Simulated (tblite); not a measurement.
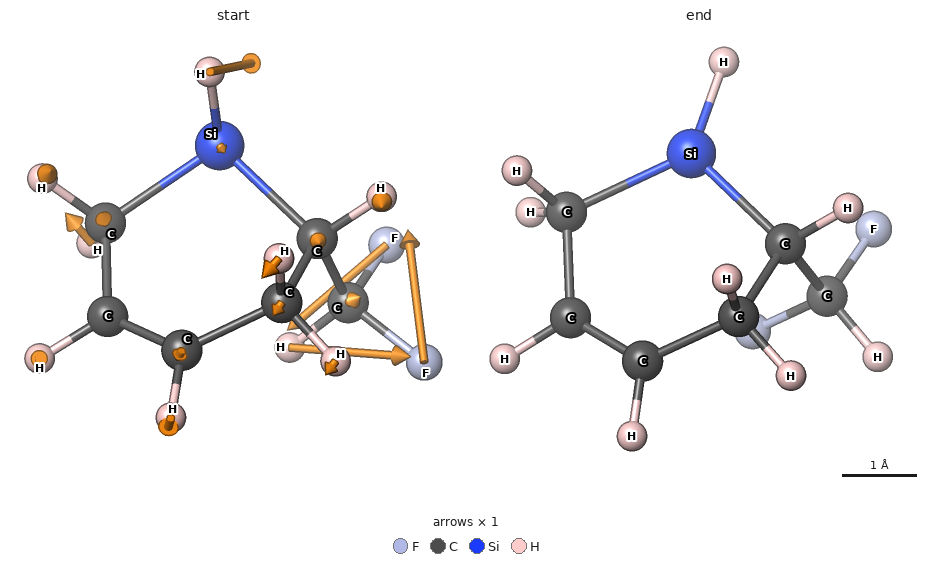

The structure of C6H9F2Si (charge +1) before (left) and after (right) a relaxation, at one scale. The orange arrows give the displacements, at their true length.

The picture is a ball-and-stick view, seen from a free direction.

These are results of GFN2-xTB geometry optimisation, gas phase (tblite), not measurements. 

### Describe what moved and what it gained.

The energy falls by 89.4 kJ/mol in 140 geometry steps. An F atom moves most after the best rigid fit: 2.06 Å. Largest moves by element: F 2.06 Å, H 1.86 Å, C 0.29 Å, Si 0.15 Å. Near-neighbour distances that change, for instance: H–Si 1.488 → 1.456 Å, C–C 1.344 → 1.322 Å, C–F 1.374 → 1.352 Å, C–H 1.082 → 1.098 Å. Bond angles that change, for instance: C–Si–H 109.3° → 131.4°, C–Si–H 108.7° → 120.1°, C–C–Si 111.9° → 104.6°. Among other motions, torsion angles change about C–C by about 115°.

Timing: the GFN2-xTB geometry optimisation behind this (18 atoms in its input) took 1.2 s of wall time on one thread of Arm Neoverse V1, with a peak memory of 0.18 GiB. The host was shared with other jobs.
